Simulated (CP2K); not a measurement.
**C2H6AlNO (SMILES OC1[CH2][AlH][NH]1): GFN2-xTB**

What is the energy difference between two shapes of C2H6AlNO at GFN2-xTB? 

Program for the calculation: CP2K 2026.2.

2 further runs of the same task are left out: 1 that didn't finish, 1 set aside as unsound or not needed.

## (1) The structure to begin with

The species is C2H6AlNO (11 atoms), meant as a singlet with charge 0. As SMILES, `OC1[CH2][AlH][NH]1`. The shape comes from GFN2-xTB, which is rough for such elements, and wasn't checked as a minimum. This is one conformer, not always the lowest.

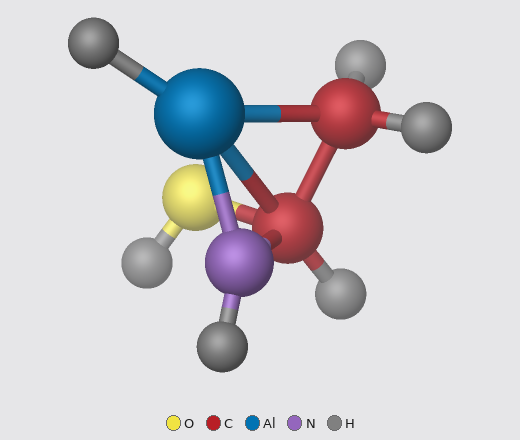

The structure, seen from a chosen angle (oxygen yellow, carbon red, aluminium blue, nitrogen purple, hydrogen grey).

## (2) Energy and forces at GFN2-xTB

molecule.xyz

```xyz
11

O     -1.312420    -0.590950    -0.023620
C     -0.236230     0.084930     0.634570
C      0.971340    -0.819730     0.363330
Al     0.586050     0.115650    -1.377520
N      0.059560     1.302940    -0.117630
H     -2.087780    -0.016810    -0.027730
H     -0.485460     0.274260     1.682200
H      0.740920    -1.859240     0.586620
H      1.821720    -0.502820     0.968870
H      0.377450    -0.120120    -2.869720
H     -0.435150     2.131880     0.180640
```

qs.inp

```
&GLOBAL
 PROJECT_NAME qs
 RUN_TYPE ENERGY_FORCE
 PRINT_LEVEL MEDIUM
&END GLOBAL
&FORCE_EVAL
 METHOD QS
 &DFT
  &QS
   METHOD XTB
   EPS_DEFAULT 1.0E-10
   &XTB
    GFN_TYPE TBLITE
    &TBLITE
     METHOD GFN2
    &END TBLITE
    CHECK_ATOMIC_CHARGES F
   &END XTB
  &END QS
  &POISSON
   PERIODIC NONE
   POISSON_SOLVER ANALYTIC
  &END POISSON
  ! self-consistent field
  &SCF
   SCF_GUESS ATOMIC
   EPS_SCF 1.0E-06
   MAX_SCF 150
   ADDED_MOS 2
   &DIAGONALIZATION
    ALGORITHM STANDARD
   &END DIAGONALIZATION
   &MIXING
    METHOD DIRECT_P_MIXING
    ALPHA 0.4
   &END MIXING
   &SMEAR ON
    METHOD FERMI_DIRAC
    ELECTRONIC_TEMPERATURE [K] 300
   &END SMEAR
  &END SCF
  ! extra output
  &PRINT
   &MOMENTS
    PERIODIC F
    REFERENCE COM
    MAX_MOMENT 1
   &END MOMENTS
   &MO ON
    ENERGIES T
    OCCUPATION_NUMBERS T
    NDIGITS 6
    &EACH
     QS_SCF 0
    &END EACH
    ADD_LAST NUMERIC
   &END MO
   &HIRSHFELD OFF
   &END HIRSHFELD
  &END PRINT
 &END DFT
 ! structure
 &SUBSYS
  &CELL
   ABC 13.9 14 14.6
   PERIODIC NONE
  &END CELL
  &TOPOLOGY
   COORD_FILE_NAME molecule.xyz
   COORD_FILE_FORMAT XYZ
   &CENTER_COORDINATES
   &END CENTER_COORDINATES
  &END TOPOLOGY
 &END SUBSYS
 ! extra output
 &PRINT
  &FORCES ON
  &END FORCES
 &END PRINT
&END FORCE_EVAL
```

The run is started by

```bash
$ OMP_NUM_THREADS=1 cp2k.psmp -i qs.inp > qs.out 2>&1
```

Standard output:

```text
CP2K| version string:                                       CP2K version 2026.2
[...]
 GLOBAL| Method name                                                        CP2K
[...]
 GLOBAL| Run type                                                   ENERGY_FORCE
[...]
                             - Atoms:                                         11
[...]
                             - Spherical basis functions:                     31
[...]
 Number of electrons:                                                         28
[...]
  *** SCF run converged in    18 steps ***
[...]
  Fermi energy:                                                -0.25363148182360
[...]
 TB_DIPOLE| Moment [Debye]         -0.19484816       0.75202054       0.32252921
 TB_DIPOLE| Derivative [a.u.]       0.00000000       0.00000000       0.00000000
[...]
 ENERGY| Total FORCE_EVAL ( QS ) energy [hartree]            -15.380474940946964
 FORCES| Atomic forces [hartree/bohr]
 FORCES|   Atom     x               y               z               |f|
 FORCES|      1 -4.96118289E-05 -1.48570677E-04 -2.18401641E-06   1.56650405E-04
 FORCES|      2  2.94668958E-05  1.65633436E-04  1.15491122E-05   1.68630113E-04
 FORCES|      3  2.98266798E-05 -1.16012992E-04 -9.05183505E-06   1.20127353E-04
 FORCES|      4  3.92014648E-05 -2.29308947E-05 -1.43719734E-05   4.76354321E-05
 FORCES|      5 -2.46503876E-06  1.01637960E-04 -6.17087552E-05   1.18929903E-04
 FORCES|      6  1.38605524E-05  6.73907580E-05 -1.21256109E-05   6.98617178E-05
 FORCES|      7 -3.36078400E-05 -8.08211758E-06  9.17249206E-06   3.57623006E-05
 FORCES|      8  4.54386216E-05  8.01919257E-05 -2.89366933E-06   9.22159780E-05
 FORCES|      9 -9.07526794E-05  6.79904105E-06 -5.25725773E-05   1.05100674E-04
 FORCES|     10 -1.67445273E-05  1.49855530E-05  8.54602208E-05   8.83651251E-05
 FORCES|     11  3.53876999E-05 -1.41041991E-04  4.87266125E-05   1.53360410E-04
 FORCES| Sum    -9.36547389E-17 -6.15555783E-17 -4.21890170E-17
 FORCES| Total atomic force                                       1.19750626E-16
[...]
```

It took 1.2 s on 1 thread of Intel Xeon Platinum 8259CL at 2.50GHz (Skylake/Cascade Lake), shared host; peak memory 0.19 GiB.

## (3) The distorted shape at the same level

molecule.xyz

```xyz
11

O     -1.343214    -0.535445     0.075485
C     -0.363280     0.202649     0.542590
C      1.014718    -0.906837     0.349751
Al     0.622923    -0.093548    -1.448996
N      0.141403     1.429023    -0.128273
H     -2.075433    -0.023937    -0.074399
H     -0.427885     0.331106     1.788587
H      0.790995    -1.795876     0.466678
H      1.823315    -0.516592     1.136019
H      0.312976    -0.108348    -2.912635
H     -0.375240     1.963067     0.382718
```

qs.inp

```
&FORCE_EVAL
  METHOD QUICKSTEP
  &DFT
    # Quickstep
    &QS
      METHOD XTB
      EPS_DEFAULT 1.0E-10
      &XTB
        GFN_TYPE TBLITE
        &TBLITE
          METHOD GFN2
        &END TBLITE
        CHECK_ATOMIC_CHARGES F
      &END XTB
    &END QS
    &POISSON
      PERIODIC NONE
      POISSON_SOLVER ANALYTIC
    &END POISSON
    &SCF
      SCF_GUESS ATOMIC
      EPS_SCF 1.0E-06
      MAX_SCF 150
      ADDED_MOS 2
      &DIAGONALIZATION
        ALGORITHM STANDARD
      &END DIAGONALIZATION
      &MIXING
        METHOD DIRECT_P_MIXING
        ALPHA 0.4
      &END MIXING
      &SMEAR ON
        METHOD FERMI_DIRAC
        ELECTRONIC_TEMPERATURE [K] 300
      &END SMEAR
    &END SCF
    &PRINT
      &MOMENTS
        PERIODIC F
        REFERENCE COM
        MAX_MOMENT 1
      &END MOMENTS
      &MO ON
        ENERGIES T
        OCCUPATION_NUMBERS T
        NDIGITS 6
        &EACH
          QS_SCF 0
        &END EACH
        ADD_LAST NUMERIC
      &END MO
      &HIRSHFELD OFF
      &END HIRSHFELD
    &END PRINT
  &END DFT
  # atoms, cell and kinds
  &SUBSYS
    &CELL
      ABC 13.9 13.8 14.7
      PERIODIC NONE
    &END CELL
    &TOPOLOGY
      COORD_FILE_NAME molecule.xyz
      COORD_FILE_FORMAT XYZ
      &CENTER_COORDINATES
      &END CENTER_COORDINATES
    &END TOPOLOGY
  &END SUBSYS
  # extra output
  &PRINT
    &FORCES ON
    &END FORCES
  &END PRINT
&END FORCE_EVAL

&GLOBAL
  PROJECT_NAME qs
  RUN_TYPE ENERGY_FORCE
  PRINT_LEVEL MEDIUM
&END GLOBAL
```

The run is started by

```bash
$ OMP_NUM_THREADS=1 cp2k.psmp -i qs.inp -o qs.out
```

Standard output:

```text
CP2K| version string:                                       CP2K version 2026.2
[...]
 GLOBAL| Method name                                                        CP2K
[...]
 GLOBAL| Run type                                                   ENERGY_FORCE
[...]
                             - Atoms:                                         11
[...]
                             - Spherical basis functions:                     31
[...]
 Number of electrons:                                                         28
[...]
  *** SCF run converged in    21 steps ***
[...]
  Fermi energy:                                                -0.26802280617276
[...]
 TB_DIPOLE| Moment [Debye]         -0.50754290      -0.60961869      -0.66808260
 TB_DIPOLE| Derivative [a.u.]       0.00000000       0.00000000       0.00000000
[...]
 ENERGY| Total FORCE_EVAL ( QS ) energy [hartree]            -15.264040627694150
 FORCES| Atomic forces [hartree/bohr]
 FORCES|   Atom     x               y               z               |f|
 FORCES|      1  5.05210077E-03 -5.12217371E-02 -2.53939639E-02   5.73937581E-02
 FORCES|      2  1.25910981E-01 -1.75050485E-02  7.36013727E-02   1.46891674E-01
 FORCES|      3  3.05053595E-02  2.06566764E-01 -2.40036550E-03   2.08820896E-01
 FORCES|      4 -2.54103819E-03  4.37349829E-02  4.89851182E-02   6.57171775E-02
 FORCES|      5  3.82840205E-02 -1.43477189E-01 -6.97853920E-02   1.64077332E-01
 FORCES|      6 -5.69670032E-02  3.65954192E-02 -1.09960312E-02   6.85957496E-02
 FORCES|      7 -2.62307973E-03  2.34013421E-04 -5.10694539E-02   5.11373096E-02
 FORCES|      8 -4.38948571E-02 -1.62722923E-01  3.11266670E-02   1.71389549E-01
 FORCES|      9 -2.67911429E-02 -1.57117425E-02 -3.55283432E-02   4.71899074E-02
 FORCES|     10 -2.09841800E-03 -4.74358857E-03 -9.40884184E-03   1.07438957E-02
 FORCES|     11 -6.48369224E-02  1.08251050E-01  5.08692337E-02   1.36050708E-01
 FORCES| Sum     5.55111512E-17  1.66533454E-16 -7.63278329E-17
 FORCES| Total atomic force                                       1.91417912E-16
[...]
```

Wall time 1.1 s (1 thread of Intel Xeon Platinum 8259CL at 2.50GHz (Skylake/Cascade Lake), shared host); peak memory 0.19 GiB.

## (4) What came out

Level: GFN2-xTB.

| quantity | value |
| --- | --- |
| first shape: total energy | -15.38047 Eh |
| first shape: dipole moment (from atomic charges alone) | 0.84 D |
| first shape: HOMO energy | -10.02 eV |
| first shape: LUMO energy | -6.01 eV |
| first shape: HOMO–LUMO gap | 4.01 eV |
| first shape: largest force on an atom | 0.009 eV/Å |
| distorted shape: total energy | -15.26404 Eh |
| distorted shape: dipole moment (from atomic charges alone) | 1.04 D |
| distorted shape: HOMO energy | -9.31 eV |
| distorted shape: LUMO energy | -6.40 eV |
| distorted shape: HOMO–LUMO gap | 2.92 eV |
| distorted shape: largest force on an atom | 10.738 eV/Å |
| energy change with the atoms displaced | 3.168 eV |

In words: With the atoms displaced the energy rises by 3.17 eV (73 kcal/mol). The dipole (first shape) comes from point charges on the atoms alone, without atomic dipoles, so it is partial. The dipole (distorted shape) comes from point charges on the atoms alone, without atomic dipoles, so it is partial.
